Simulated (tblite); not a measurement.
## Geometry relaxation, with input and output: C₂H₅AlF (part 1 of 2)

C₂H₅AlF, multiplicity 2, computed with GFN1-xTB, U-SCC (tblite 0.8.0).

The geometry comes from this level: PBE0-D4/def2-TZVP.

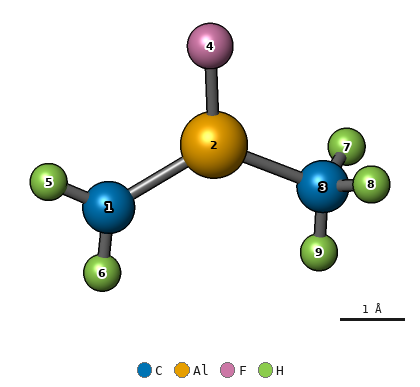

*The input geometry (ball-and-stick view, seen at a tilt; atoms are numbered from 1 in the order of the input). Sticks mark near contacts.*

Bond lengths as drawn: Al–C 1.92 to 1.94 Å, Al–F 1.66 Å and C–H 1.09 Å.

**Summary**

- outcome: converged
- total energy: −13.327048 hartree
- basis functions: 31
- largest force: 0.001 eV/Å
- dipole moment: 3.31 D
- hardware: 1 thread of Intel Xeon @ 2.70GHz, 189 GiB of memory available, shared host
- wall time: 1 s
- peak memory: 0.085 GiB

**The input (run.py)**
```python
# GFN1-xTB geometry optimisation
import json
import numpy as np
from tblite.interface import Calculator
from tblite.interface import symbols_to_numbers
from scipy.optimize import minimize

symbols = list(map(str, np.loadtxt("input.xyz", skiprows=2, usecols=0, dtype=str, ndmin=1)))
numbers = np.array(symbols_to_numbers(symbols))
positions = np.loadtxt("input.xyz", skiprows=2, usecols=(1, 2, 3), ndmin=2) / 0.5291772

calculator = Calculator("GFN1-xTB", numbers, positions, charge=0, uhf=1)
calculator.set("verbosity", 0)
calculator.set("accuracy", 0.01)
calculator.add("spin-polarization", 1.0)
last, frames, energies, grads = [None], [], [], []

def fun(x):
    calculator.update(x.reshape(-1, 3))
    last[0] = calculator.singlepoint(last[0])
    return float(last[0].get('energy')), last[0].get('gradient').ravel()

def show(x):
    e, g = fun(x)
    frames.append(x.reshape(-1, 3).tolist())
    energies.append(e)
    grads.append(g.reshape(-1, 3).tolist())
    print(f"{len(energies) - 1:4d} {e:16.9f} {np.abs(g).max():12.3e} {np.linalg.norm(g):12.3e}")

print("step      energy/Eh       max grad     grad norm")
show(positions.ravel())
opt = minimize(fun, positions.ravel(), jac=True, method="BFGS", callback=show, options={"gtol": 3e-05, "maxiter": 500})
print("converged:", opt.success, "-", opt.message)
fun(opt.x)
sp = last[0]
final = opt.x.reshape(-1, 3)
print("final geometry (angstrom)")
for s, p in zip(symbols, final * 0.529177210903):
    print(f"{s:<2} {p[0]:12.6f} {p[1]:12.6f} {p[2]:12.6f}")
print(f"Total energy: {sp.get('energy') * 2625.4996:.8f} kJ/mol")
eps = np.atleast_2d(sp.get("orbital-energies")) * 27.211386
occ = np.atleast_2d(sp.get("orbital-occupations"))
filled = occ.sum(axis=0) if eps.shape[0] == 1 else occ[0]
homo = np.nonzero(filled > 0.5)[0].max()
print("  MO   occupation   energy/eV")
for i in range(max(0, homo - 4), min(eps.shape[1], homo + 5)):
    print(f"{i + 1:4d} {filled[i]:10.4f} {eps[0, i]:12.4f}")
mu = sp.get("dipole") * 2.541746
print(f"dipole: {np.linalg.norm(mu):.4f} D, components " + " ".join(f"{c:.4f}" for c in mu))
q = sp.get("charges")
print("Charges:", " ".join(f"{s}{i + 1}={c:+.4f}" for i, (s, c) in enumerate(zip(symbols, q))))
out = {k: np.asarray(sp.get(k)).tolist() for k in ("energy", "gradient", "charges", "dipole", "orbital-energies", "orbital-occupations")}
out.update(symbols=symbols, positions=(positions * 0.529177210903).tolist(), final=final.tolist(), frames=frames, step_energies=energies, grads=grads, success=bool(opt.success))
json.dump(out, open("results.json", "w"))
```

**File input.xyz**
```
9

C     -0.686400     1.587500    -0.820000
Al    -0.112800    -0.228700    -0.596500
C      0.607100    -1.002300     1.029300
F     -0.253200    -1.209400    -1.924700
H     -1.086800     1.989200    -1.748800
H     -0.649000     2.336800    -0.031000
H     -0.009300    -1.839800     1.370600
H      1.611200    -1.403400     0.860100
H      0.667900    -0.276300     1.843700
```

Run as:
```bash
python run.py
```

**Output**
```
step      energy/Eh       max grad     grad norm
   0    -13.325710277    6.452e-03    1.155e-02
   1    -13.325822688    4.095e-03    8.570e-03
   2    -13.325990592    3.797e-03    7.591e-03
   3    -13.326132015    4.123e-03    9.193e-03
   4    -13.326244215    3.391e-03    8.531e-03
   5    -13.326342422    2.225e-03    6.511e-03
   6    -13.326410936    2.543e-03    5.996e-03
   7    -13.326482949    2.694e-03    6.703e-03
   8    -13.326550987    2.490e-03    6.492e-03
   9    -13.326600489    1.718e-03    4.294e-03
  10    -13.326620726    9.664e-04    2.329e-03
  11    -13.326628225    9.325e-04    2.081e-03
  12    -13.326636378    1.158e-03    2.387e-03
  13    -13.326649040    1.119e-03    2.943e-03
  14    -13.326667832    1.673e-03    3.516e-03
  15    -13.326690652    1.848e-03    3.822e-03
  16    -13.326715886    1.440e-03    3.909e-03
  17    -13.326742885    1.867e-03    4.111e-03
  18    -13.326775542    2.063e-03    4.744e-03
  19    -13.326821440    2.671e-03    5.717e-03
  20    -13.326886749    3.615e-03    6.289e-03
  21    -13.326956014    3.158e-03    5.198e-03
  22    -13.326995255    1.561e-03    2.862e-03
  23    -13.327005521    6.170e-04    1.600e-03
  24    -13.327009089    5.839e-04    1.379e-03
  25    -13.327013284    6.445e-04    1.571e-03
  26    -13.327018808    8.309e-04    1.935e-03
  27    -13.327026366    9.232e-04    2.143e-03
  28    -13.327034224    7.275e-04    1.886e-03
  29    -13.327039700    4.566e-04    1.267e-03
  30    -13.327042023    3.805e-04    7.750e-04
  31    -13.327042826    2.647e-04    5.389e-04
  32    -13.327043253    1.690e-04    4.353e-04
  33    -13.327043639    2.089e-04    4.528e-04
  34    -13.327044099    2.637e-04    5.491e-04
  35    -13.327044739    2.441e-04    6.372e-04
  36    -13.327045524    3.066e-04    6.190e-04
  37    -13.327046212    2.636e-04    4.939e-04
  38    -13.327046649    1.903e-04    4.208e-04
  39    -13.327046966    2.428e-04    4.235e-04
  40    -13.327047326    2.357e-04    4.244e-04
  41    -13.327047702    1.644e-04    3.486e-04
  42    -13.327047926    1.118e-04    1.972e-04
  43    -13.327047991    3.889e-05    1.070e-04
  44    -13.327048007    4.127e-05    9.076e-05
  45    -13.327048023    4.400e-05    8.776e-05
  46    -13.327048047    3.809e-05    8.528e-05
  47    -13.327048067    3.111e-05    6.196e-05
  48    -13.327048074    1.392e-05    2.446e-05
converged: True - Optimization terminated successfully.
final geometry (angstrom)
C     -0.725003     1.656991    -0.882408
Al    -0.105417    -0.147141    -0.501312
C      0.638098    -1.068745     1.068933
F     -0.246503    -1.135481    -1.836205
H     -1.114591     1.979978    -1.845459
H     -0.723326     2.465796    -0.154574
H      0.000029    -1.911945     1.354262
H      1.630013    -1.473054     0.840703
H      0.735400    -0.412800     1.938761
Total energy: -34990.15938798 kJ/mol
  MO   occupation   energy/eV
   8     1.0000     -13.3695
   9     1.0000     -13.3631
  10     1.0000     -12.9491
  11     1.0000     -11.8616
  12     1.0000     -11.0241
  13     0.0000      -6.6113
  14     0.0000      -3.5068
  15     0.0000      -3.1743
  16     0.0000      -3.1628
dipole: 3.3129 D, components 0.3911 1.7269 2.8000
Charges: C1=-0.1543 Al2=+0.4457 C3=-0.1873 F4=-0.3735 H5=+0.0609 H6=+0.0451 H7=+0.0592 H8=+0.0593 H9=+0.0448
```

**Trajectory as extended XYZ (Å, eV, eV/Å), 23 of the 49 frames kept, from step=0 to step=48**
```
9
Properties=species:S:1:pos:R:3:forces:R:3 step=0 energy=-362.61105
C    -0.6864    1.5875   -0.8200   -0.1593   0.2863  -0.2569
Al   -0.1128   -0.2287   -0.5965    0.0249  -0.0078   0.0750
C     0.6071   -1.0023    1.0293    0.1318  -0.3318   0.1308
F    -0.2532   -1.2094   -1.9247   -0.0115  -0.0320  -0.0656
H    -1.0868    1.9892   -1.7488   -0.0184   0.0926   0.0236
H    -0.6490    2.3368   -0.0310   -0.0052  -0.0087  -0.0244
H    -0.0093   -1.8398    1.3706   -0.0296  -0.0290   0.0611
H     1.6112   -1.4034    0.8601    0.0685  -0.0037   0.0327
H     0.6679   -0.2763    1.8437   -0.0012   0.0340   0.0237
9
Properties=species:S:1:pos:R:3:forces:R:3 step=2 energy=-362.61868
C    -0.6913    1.5965   -0.8278   -0.0019  -0.0045  -0.0101
Al   -0.1120   -0.2285   -0.5937    0.0011   0.0376   0.0387
C     0.6116   -1.0129    1.0345    0.0333  -0.0283   0.0796
F    -0.2536   -1.2104   -1.9270   -0.0039   0.0100  -0.0036
H    -1.0885    1.9941   -1.7501   -0.1106   0.1952  -0.1813
H    -0.6493    2.3368   -0.0320   -0.0163   0.0338  -0.0223
H    -0.0108   -1.8419    1.3734   -0.0467  -0.1195   0.0950
H     1.6149   -1.4042    0.8614    0.1407  -0.0702   0.0382
H     0.6679   -0.2758    1.8439    0.0043  -0.0541  -0.0342
9
Properties=species:S:1:pos:R:3:forces:R:3 step=4 energy=-362.62558
C    -0.6980    1.6078   -0.8393    0.0618  -0.1686   0.0486
Al   -0.1109   -0.2265   -0.5884   -0.0143   0.0360  -0.0133
C     0.6189   -1.0281    1.0443   -0.0579   0.1344  -0.0698
F    -0.2543   -1.2109   -1.9295    0.0082   0.0758   0.0945
H    -1.0960    2.0099   -1.7600   -0.0931   0.1744  -0.1438
H    -0.6506    2.3385   -0.0346   -0.0298   0.0520  -0.0495
H    -0.0146   -1.8504    1.3818    0.0336  -0.1055   0.0812
H     1.6261   -1.4088    0.8653    0.0696  -0.0966   0.0712
H     0.6682   -0.2779    1.8429    0.0218  -0.1019  -0.0192
9
Properties=species:S:1:pos:R:3:forces:R:3 step=7 energy=-362.63207
C    -0.7029    1.6106   -0.8523   -0.0544   0.0763  -0.1061
Al   -0.1109   -0.2222   -0.5842   -0.0059   0.0367   0.0130
C     0.6221   -1.0373    1.0461   -0.0016  -0.0633  -0.0607
F    -0.2542   -1.2046   -1.9235    0.0053   0.0386   0.0522
H    -1.1073    2.0357   -1.7733    0.0518  -0.0313   0.1385
H    -0.6546    2.3428   -0.0435   -0.0256  -0.0336  -0.1125
H    -0.0115   -1.8638    1.3949    0.1375   0.0492  -0.0224
H     1.6373   -1.4201    0.8762   -0.1318  -0.0232   0.0625
H     0.6707   -0.2876    1.8424    0.0247  -0.0495   0.0355
9
Properties=species:S:1:pos:R:3:forces:R:3 step=9 energy=-362.63527
C    -0.7062    1.6117   -0.8620   -0.0397   0.0884  -0.0479
Al   -0.1116   -0.2172   -0.5819   -0.0009   0.0591   0.0484
C     0.6218   -1.0410    1.0419    0.0315  -0.0546   0.0529
F    -0.2536   -1.1981   -1.9159   -0.0028  -0.0213  -0.0276
H    -1.1114    2.0487   -1.7747    0.0330  -0.0602   0.0523
H    -0.6584    2.3440   -0.0549   -0.0107  -0.0148  -0.0478
H    -0.0016   -1.8691    1.4008    0.0529   0.0261  -0.0499
H     1.6361   -1.4284    0.8858   -0.0763  -0.0084  -0.0096
H     0.6737   -0.2970    1.8437    0.0132  -0.0143   0.0292
9
Properties=species:S:1:pos:R:3:forces:R:3 step=11 energy=-362.63603
C    -0.7079    1.6142   -0.8652    0.0055  -0.0034   0.0153
Al   -0.1118   -0.2141   -0.5798   -0.0003   0.0283   0.0229
C     0.6227   -1.0429    1.0429    0.0026   0.0246   0.0296
F    -0.2536   -1.1973   -1.9151    0.0000  -0.0006   0.0001
H    -1.1117    2.0501   -1.7745   -0.0093  -0.0203  -0.0479
H    -0.6596    2.3441   -0.0587   -0.0081   0.0299   0.0004
H     0.0018   -1.8700    1.4007   -0.0056  -0.0261  -0.0274
H     1.6341   -1.4309    0.8874    0.0012  -0.0241  -0.0301
H     0.6748   -0.2997    1.8449    0.0140  -0.0082   0.0372
9
Properties=species:S:1:pos:R:3:forces:R:3 step=13 energy=-362.63659
C    -0.7091    1.6166   -0.8667    0.0129  -0.0284   0.0167
Al   -0.1119   -0.2101   -0.5766    0.0041  -0.0319  -0.0165
C     0.6238   -1.0433    1.0460   -0.0174   0.0345  -0.0257
F    -0.2536   -1.1969   -1.9146    0.0061   0.0411   0.0567
H    -1.1122    2.0489   -1.7773   -0.0154  -0.0090  -0.0575
H    -0.6610    2.3464   -0.0611   -0.0105   0.0503   0.0112
H     0.0036   -1.8722    1.3983   -0.0301  -0.0307  -0.0076
H     1.6325   -1.4340    0.8860    0.0312  -0.0140  -0.0274
H     0.6766   -0.3018    1.8488    0.0191  -0.0119   0.0502
9
Properties=species:S:1:pos:R:3:forces:R:3 step=15 energy=-362.63773
C    -0.7114    1.6207   -0.8703   -0.0036   0.0036  -0.0086
Al   -0.1118   -0.2024   -0.5700    0.0119  -0.0831  -0.0361
C     0.6251   -1.0425    1.0510   -0.0107  -0.0245  -0.0553
F    -0.2531   -1.1927   -1.9092    0.0109   0.0669   0.0950
H    -1.1142    2.0458   -1.7864    0.0044  -0.0223  -0.0055
H    -0.6653    2.3546   -0.0677   -0.0161   0.0461  -0.0103
H     0.0073   -1.8789    1.3923   -0.0517   0.0182   0.0084
H     1.6298   -1.4424    0.8820    0.0326   0.0410  -0.0185
H     0.6824   -0.3086    1.8611    0.0222  -0.0460   0.0309
9
Properties=species:S:1:pos:R:3:forces:R:3 step=17 energy=-362.63915
C    -0.7143    1.6256   -0.8748   -0.0111   0.0302  -0.0099
Al   -0.1113   -0.1961   -0.5631    0.0110  -0.0100   0.0275
C     0.6262   -1.0423    1.0545    0.0185  -0.0776  -0.0084
F    -0.2519   -1.1843   -1.8976    0.0054   0.0115   0.0277
H    -1.1164    2.0407   -1.7980    0.0254  -0.0363   0.0497
H    -0.6718    2.3673   -0.0772   -0.0214   0.0175  -0.0528
H     0.0096   -1.8861    1.3851   -0.0556   0.0712   0.0112
H     1.6276   -1.4507    0.8761    0.0127   0.0895  -0.0103
H     0.6909   -0.3205    1.8777    0.0150  -0.0960  -0.0347
9
Properties=species:S:1:pos:R:3:forces:R:3 step=20 energy=-362.64306
C    -0.7206    1.6386   -0.8834    0.0320  -0.0517   0.0539
Al   -0.1083   -0.1818   -0.5417   -0.0106   0.1859   0.1348
C     0.6309   -1.0508    1.0617    0.0089   0.0048   0.0320
F    -0.2484   -1.1643   -1.8681   -0.0072  -0.1044  -0.1167
H    -1.1184    2.0224   -1.8205    0.0108  -0.0102   0.0263
H    -0.6899    2.4012   -0.1050   -0.0223   0.0074  -0.0643
H     0.0033   -1.8935    1.3697   -0.0319   0.0113   0.0152
H     1.6274   -1.4565    0.8585    0.0261   0.0266  -0.0025
H     0.7128   -0.3618    1.9115   -0.0059  -0.0696  -0.0788
9
Properties=species:S:1:pos:R:3:forces:R:3 step=22 energy=-362.64601
C    -0.7257    1.6496   -0.8896    0.0257  -0.0397   0.0435
Al   -0.1060   -0.1587   -0.5145   -0.0140   0.0803   0.0308
C     0.6358   -1.0589    1.0700   -0.0114   0.0323  -0.0095
F    -0.2453   -1.1495   -1.8443    0.0026  -0.0335  -0.0226
H    -1.1190    2.0025   -1.8401    0.0025  -0.0045   0.0049
H    -0.7088    2.4348   -0.1358   -0.0155   0.0254  -0.0261
H    -0.0035   -1.9000    1.3544   -0.0065  -0.0412   0.0126
H     1.6271   -1.4612    0.8409    0.0307  -0.0314   0.0019
H     0.7341   -0.4049    1.9417   -0.0141   0.0123  -0.0354
```
